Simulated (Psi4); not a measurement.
Polarizability calculation, with input and output: AlOF$_{2}$

The run: polarizability calculation of AlOF$_{2}$, multiplicity 4. Method and program: HF/cc-pVTZ, UHF (Psi4 1.11).

The geometry is that of the parent species in another charge or spin state. The geometry comes from this level: PBE0-D4/def2-TZVP.

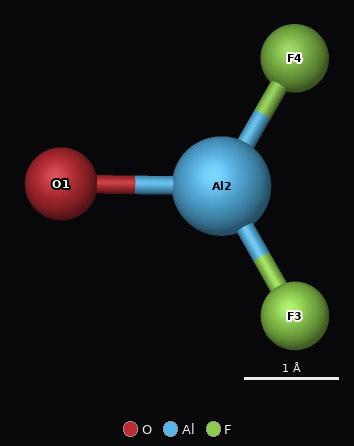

**Figure 1.** The structure as given in the input (ball-and-stick view, seen at a tilt; atoms are numbered from 1 in the order of the input). Sticks mark near contacts.

Input file (run.py):
```python
import psi4

psi4.set_memory('1600 MB')
psi4.set_num_threads(1)
psi4.set_output_file('run.log', False)

molecule = psi4.geometry("""
0 4
O      0.682900    -0.910900     1.260000
Al    -0.000600     0.004300    -0.032400
F     -1.477200    -0.401600    -0.592500
F      0.850400     1.247900    -0.655300
""")

psi4.set_options(dict(basis='cc-pVTZ', reference='uhf', scf_type='pk'))

energy_value, wavefunction = psi4.properties("scf", properties=['dipole_polarizabilities'], return_wfn=True)
print(f'scf energy: {energy_value:.10f} Eh')
for k, v in sorted(psi4.core.scalar_variables().items()):
    print(f'{k:45s} {v:18.10f}')
```

Hardware: 1 thread of Intel Xeon @ 2.50GHz (Skylake/Cascade Lake), 64 GiB of memory available, shared host.

Run as:
```bash
python run.py
```

The program's output:
```
h
    h
    h

    -----------------------------------------------------------------------

    Memory:     1.5 GiB
    Threads:    1
                ecpint, einsums, f̶o̶r̶t̶e̶, gauxc, gcp, g̶d̶m̶a̶, geometric, g̶p̶u̶_̶d̶f̶c̶c̶,
                i̶n̶t̶e̶g̶r̶a̶t̶o̶r̶x̶x̶, i̶p̶i̶, libefp, m̶d̶i̶, m̶p̶2̶d̶, m̶r̶c̶c̶, ooo,
                o̶p̶e̶n̶f̶e̶r̶m̶i̶o̶n̶p̶s̶i̶4̶, pcmsolver, p̶s̶i̶4̶f̶o̶c̶k̶c̶i̶, p̶s̶i̶x̶a̶s̶,
                p̶y̶e̶i̶n̶s̶u̶m̶s̶, r̶e̶s̶p̶, s̶i̶m̶i̶n̶t̶, s̶n̶s̶m̶p̶2̶,
                v̶2̶r̶d̶m̶_̶c̶a̶s̶s̶c̶f̶

   => Loading Basis Set <=

    Name: CC-PVTZ
    Role: ORBITAL
    Keyword: BASIS

         ---------------------------------------------------------
                                   SCF
                              UHF Reference
                        1 Threads,   1525 MiB Core
         ---------------------------------------------------------

  ==> Geometry <==

    Molecular point group: c1
    Full point group: C1

    Geometry (in Angstrom), charge = 0, multiplicity = 4:

       Center              X                  Y                   Z               Mass
    ------------   -----------------  -----------------  -----------------  -----------------
         O            0.695267796953    -0.930963432000     1.314670108661    15.994914619570
         AL           0.011767796953    -0.015763432000     0.022270108661    26.981538530000
         F           -1.464832203047    -0.421663432000    -0.537829891339    18.998403162730
         F            0.862767796953     1.227836568000    -0.600629891339    18.998403162730

  Running in c1 symmetry.

  Rotational constants: A =      0.23679  B =      0.21795  C =      0.11349 [cm^-1]
  Rotational constants: A =   7098.80571  B =   6533.88491  C =   3402.32026 [MHz]
  Nuclear repulsion =  149.228779344674905

  Charge       = 0
  Multiplicity = 4
  Electrons    = 39
  Nalpha       = 21
  Nbeta        = 18

  ==> Algorithm <==

  SCF Algorithm Type is PK.
  DIIS enabled.
  MOM disabled.
  Fractional occupation disabled.
  Guess Type is SAD.
  Energy threshold   = 1.00e-06
  Density threshold  = 1.00e-06
  Integral threshold = 1.00e-12

  ==> Primary Basis <==

  Basis Set: CC-PVTZ
    Blend: CC-PVTZ
    Number of shells: 42
    Number of basis functions: 124
    Number of Cartesian functions: 144
    Spherical Harmonics?: true
    Max angular momentum: 3

  ==> Integral Setup <==

  Using in-core PK algorithm.
   Calculation information:
      Number of atoms:                   4
      Number of AO shells:              42
      Number of primitives:            138
      Number of atomic orbitals:       144
      Number of basis functions:       124

      Integral cutoff                 1.00e-12
      Number of threads:                 1

  Performing in-core PK
  Using 60070250 doubles for integral storage.
  We computed 362807 shell quartets total.
  Whereas there are 408156 unique shell quartets.

  ==> DiskJK: Disk-Based J/K Matrices <==

    J tasked:                  Yes
    K tasked:                  Yes
    wK tasked:                  No
    Memory [MiB]:             1144
    Schwarz Cutoff:          1E-12

  Minimum eigenvalue in the overlap matrix is 3.3924790557E-03.
  Reciprocal condition number of the overlap matrix is 8.6089696411E-04.
    Using symmetric orthogonalization.

  ==> Pre-Iterations <==

  SCF Guess: Superposition of Atomic Densities via on-the-fly atomic UHF (no occupation information).

   -------------------------
    Irrep   Nso     Nmo
   -------------------------
     A        124     124
   -------------------------
    Total     124     124
   -------------------------

  ==> Iterations <==

                        Total Energy        Delta E     RMS |[F,P]|

   @UHF iter SAD:  -514.16284747462623   -5.14163e+02   0.00000e+00
   @UHF iter   1:  -515.53008265161520   -1.36724e+00   5.21571e-03 ADIIS/DIIS
   @UHF iter   2:  -515.64188011471606   -1.11797e-01   3.83603e-03 ADIIS/DIIS
   @UHF iter   3:  -515.70383468197224   -6.19546e-02   4.39490e-04 ADIIS/DIIS
   @UHF iter   4:  -515.70674687239318   -2.91219e-03   1.59552e-04 ADIIS/DIIS
   @UHF iter   5:  -515.70733590280861   -5.89030e-04   6.34915e-05 DIIS
   @UHF iter   6:  -515.70748944276625   -1.53540e-04   1.85182e-05 DIIS
   @UHF iter   7:  -515.70750505128603   -1.56085e-05   5.28115e-06 DIIS
   @UHF iter   8:  -515.70750631671933   -1.26543e-06   1.51239e-06 DIIS
   @UHF iter   9:  -515.70750639497123   -7.82519e-08   4.81322e-07 DIIS
  Energy and wave function converged.

  ==> Post-Iterations <==

   @Spin Contamination Metric:   1.053810166E-02
   @S^2 Expected:                3.750000000E+00
   @S^2 Observed:                3.760538102E+00
   @S   Expected:                1.500000000E+00
   @S   Observed:                1.500000000E+00

    Orbital Energies [Eh]
    ---------------------

    Alpha Occupied:

       1A    -58.531918     2A    -26.253561     3A    -26.253552
       4A    -20.907006     5A     -4.949148     6A     -3.264184
       7A     -3.261016     8A     -3.259315     9A     -1.651502
      10A     -1.550015    11A     -1.542346    12A     -0.912951
      13A     -0.910455    14A     -0.866877    15A     -0.696913
      16A     -0.667594    17A     -0.634030    18A     -0.625463
      19A     -0.612306    20A     -0.610826    21A     -0.208054

    Alpha Virtual:

      22A      0.028268    23A      0.125737    24A      0.129557
      25A      0.251114    26A      0.281407    27A      0.307291
      28A      0.310784    29A      0.336875    30A      0.368805
      31A      0.382755    32A      0.477729    33A      0.492332
      34A      0.649463    35A      0.707873    36A      0.725583
      37A      0.795044    38A      0.823128    39A      0.823852
      40A      0.834542    41A      0.919672    42A      0.974517
      43A      0.978160    44A      1.009121    45A      1.012122
      46A      1.034813    47A      1.145102    48A      1.153785
      49A      1.170200    50A      1.191654    51A      1.234635
      52A      1.261974    53A      1.278727    54A      1.361068
      55A      1.440689    56A      1.564234    57A      1.577468
      58A      1.839998    59A      1.913818    60A      1.957601
      61A      2.065304    62A      2.260882    63A      2.308877
      64A      2.336774    65A      2.403863    66A      2.414202
      67A      2.453667    68A      2.559402    69A      2.577112
      70A      2.696389    71A      2.708252    72A      2.761975
      73A      2.866459    74A      3.039187    75A      3.223440
      76A      3.263758    77A      3.866273    78A      3.999375
      79A      4.423378    80A      5.219111    81A      5.221803
      82A      5.226228    83A      5.256756    84A      5.283128
      85A      5.288388    86A      5.292817    87A      5.321406
      88A      5.324982    89A      5.337610    90A      5.378969
      91A      5.562297    92A      5.568978    93A      6.385714
      94A      6.425384    95A      6.690083    96A      6.787436
      97A      6.844806    98A      7.406505    99A      7.409139
     100A      7.409785   101A      7.420253   102A      7.421378
     103A      7.421538   104A      7.422688   105A      7.427195
     106A      7.429036   107A      7.429657   108A      7.440049
     109A      7.444141   110A      7.456887   111A      7.473375
     112A      8.854945   113A      8.918899   114A      8.958381
     115A      8.979545   116A      9.073866   117A      9.161250
     118A      9.183642   119A      9.192123   120A      9.236878
     121A      9.243916   122A      9.424633   123A     11.875196
     124A     11.894169

    Beta Occupied:

       1A    -58.529343     2A    -26.250635     3A    -26.250625
       4A    -20.821351     5A     -4.943045     6A     -3.262690
       7A     -3.259060     8A     -3.256173     9A     -1.540950
      10A     -1.532868    11A     -1.298648    12A     -0.769491
      13A     -0.679053    14A     -0.650927    15A     -0.626620
      16A     -0.626393    17A     -0.616106    18A     -0.610820

    Beta Virtual:

      19A     -0.086345    20A     -0.080660    21A      0.075345
      22A      0.131439    23A      0.158521    24A      0.181809
      25A      0.289747    26A      0.335095    27A      0.337159
      28A      0.353443    29A      0.381531    30A      0.403298
      31A      0.423851    32A      0.503281    33A      0.521500
      34A      0.677033    35A      0.788994    36A      0.814660
      37A      0.825765    38A      0.845384    39A      0.867578
      40A      0.908106    41A      0.942050    42A      0.999473
      43A      1.001479    44A      1.022267    45A      1.031599
      46A      1.040571    47A      1.156291    48A      1.177781
      49A      1.194696    50A      1.198024    51A      1.263933
      52A      1.287148    53A      1.321185    54A      1.374584
      55A      1.483218    56A      1.671032    57A      1.720885
      58A      1.843799    59A      1.951371    60A      2.032470
      61A      2.127333    62A      2.306019    63A      2.324228
      64A      2.339525    65A      2.409510    66A      2.427104
      67A      2.456771    68A      2.565439    69A      2.591749
      70A      2.700519    71A      2.713203    72A      2.766702
      73A      2.881329    74A      3.057140    75A      3.229327
      76A      3.267243    77A      4.042116    78A      4.164269
      79A      4.477184    80A      5.223360    81A      5.256422
      82A      5.292724    83A      5.340368    84A      5.343162
      85A      5.346792    86A      5.362640    87A      5.374781
      88A      5.375445    89A      5.390442    90A      5.435010
      91A      5.586094    92A      5.588306    93A      6.589153
      94A      6.624396    95A      6.808405    96A      6.900750
      97A      6.920593    98A      7.408612    99A      7.409628
     100A      7.410129   101A      7.421101   102A      7.421679
     103A      7.421893   104A      7.425114   105A      7.429437
     106A      7.430447   107A      7.431594   108A      7.441055
     109A      7.446047   110A      7.460642   111A      7.477376
     112A      8.906055   113A      8.919659   114A      8.958743
     115A      8.979378   116A      9.092524   117A      9.165310
     118A      9.195370   119A      9.214963   120A      9.246170
     121A      9.250818   122A      9.430040   123A     11.877368
     124A     11.896728

    Final Occupation by Irrep:
              A
    DOCC [    18 ]
    SOCC [     3 ]
    NA   [    21 ]
    NB   [    18 ]

  @UHF Final Energy:  -515.70750639497123

   => Energetics <=

    Nuclear Repulsion Energy =            149.2287793446749049
    One-Electron Energy =               -1016.1789692016799336
    Two-Electron Energy =                 351.2426834620338241
    Total Energy =                       -515.7075063949712330

  UHF NO Occupations:
  HONO-2 :   19  A 1.0000000
  HONO-1 :   20  A 1.0000000
  HONO-0 :   21  A 1.0000000
  LUNO+0 :   22  A 0.0029787
  LUNO+1 :   23  A 0.0009396
  LUNO+2 :   24  A 0.0008827
  LUNO+3 :   25  A 0.0001995

Computation Completed

Properties will be evaluated at   0.000000,   0.000000,   0.000000 [a0]

Properties computed using the SCF density matrix

 Multipole Moments:

 ------------------------------------------------------------------------------------
     Multipole            Electronic (a.u.)      Nuclear  (a.u.)        Total (a.u.)
 ------------------------------------------------------------------------------------

 L = 1.  Multiply by 2.5417464519 to convert [e a0] to [Debye]
 Dipole X            :          0.1328612            0.5603871            0.6932483
 Dipole Y            :         -0.1778250           -0.7503608           -0.9281859
 Dipole Z            :          0.2506505            1.0596341            1.3102846
 Magnitude           :                                                    1.7489906

 ------------------------------------------------------------------------------------

         ---------------------------------------------------------
                       CPSCF Linear Response Solver
         ---------------------------------------------------------

   ==> Requested Responses <==

    Dipole polarizabilities

   ==> Coupled-Perturbed UHF Solver <==

    Maxiter             =         100
    Convergence         =   1.000E-06
    Number of equations =           6
   -----------------------------------------------------
     Iter   Residual RMS      Max RMS  Remain  Time [s]
   -----------------------------------------------------
    Guess      2.058e+00    2.077e+00       3         2
        1      1.205e+00    1.232e+00       3         4
        2      1.136e+00    1.253e+00       3         6
        3      1.168e+00    1.503e+00       3         9
        4      1.219e+00    1.433e+00       3        11
        5      9.134e-01    9.551e-01       3        13
        6      4.945e-01    5.316e-01       3        15
        7      4.915e-01    6.013e-01       3        17
        8      5.105e-01    6.005e-01       3        19
        9      3.456e-01    4.358e-01       3        21
       10      1.511e-01    1.838e-01       3        23
       11      6.287e-02    7.385e-02       3        25
       12      1.984e-02    2.304e-02       3        27
       13      6.782e-03    7.999e-03       3        29
       14      4.040e-03    6.599e-03       3        31
       15      3.769e-03    6.463e-03       3        33
       16      2.452e-03    3.945e-03       3        35
       17      9.674e-04    1.492e-03       3        37
       18      3.287e-04    4.372e-04       3        39
       19      1.049e-04    1.343e-04       3        41
       20      3.899e-05    4.939e-05       3        43
       21      1.191e-05    1.503e-05       3        46
       22      3.427e-06    3.927e-06       3        48
       23      1.096e-06    1.310e-06       2        50
       24      4.936e-07    3.533e-07       0        51
   -----------------------------------------------------

    Solver has converged.

   ==> Response Properties <==

    => Dipole polarizabilities <=

              X          Y          Z
    ----- ---------- ---------- ----------
      X    146.27179 -142.93768 -155.52675
      Y   -142.93768  259.57290  228.54143
      Z   -155.52675  228.54143  287.65131

	total time  =         64 seconds =       1.07 minutes
```

Standard output:
```
scf energy: -515.7075063950 Eh
CURRENT ENERGY                                   -515.7075063950
CURRENT REFERENCE ENERGY                         -515.7075063950
DD SOLVATION ENERGY                                 0.0000000000
DIPOLE POLARIZABILITY XX                          146.2717857399
DIPOLE POLARIZABILITY XY                         -142.9376756988
DIPOLE POLARIZABILITY XZ                         -155.5267495951
DIPOLE POLARIZABILITY YX                         -142.9376754774
DIPOLE POLARIZABILITY YY                          259.5729007331
DIPOLE POLARIZABILITY YZ                          228.5414266507
DIPOLE POLARIZABILITY ZX                         -155.5267457898
DIPOLE POLARIZABILITY ZY                          228.5414296678
DIPOLE POLARIZABILITY ZZ                          287.6513074279
HF KINETIC ENERGY                                 516.1068403699
HF POTENTIAL ENERGY                             -1031.8143467649
HF TOTAL ENERGY                                  -515.7075063950
HF VIRIAL RATIO                                     1.9992262572
NUCLEAR REPULSION ENERGY                          149.2287793447
ONE-ELECTRON ENERGY                             -1016.1789692017
PCM POLARIZATION ENERGY                             0.0000000000
PE ENERGY                                           0.0000000000
SCF ITERATION ENERGY                             -515.7075063950
SCF ITERATIONS                                      9.0000000000
SCF TOTAL ENERGY                                 -515.7075063950
TWO-ELECTRON ENERGY                               351.2426834620
```

Key numbers:

| quantity | value |
| --- | --- |
| outcome | converged |
| total energy | −515.707506 hartree |
| basis functions | 124 |
| ⟨S²⟩ | 3.761 |
| dipole moment | 4.45 D |
| wall time | 67 s |
| peak memory | 0.84 GiB |
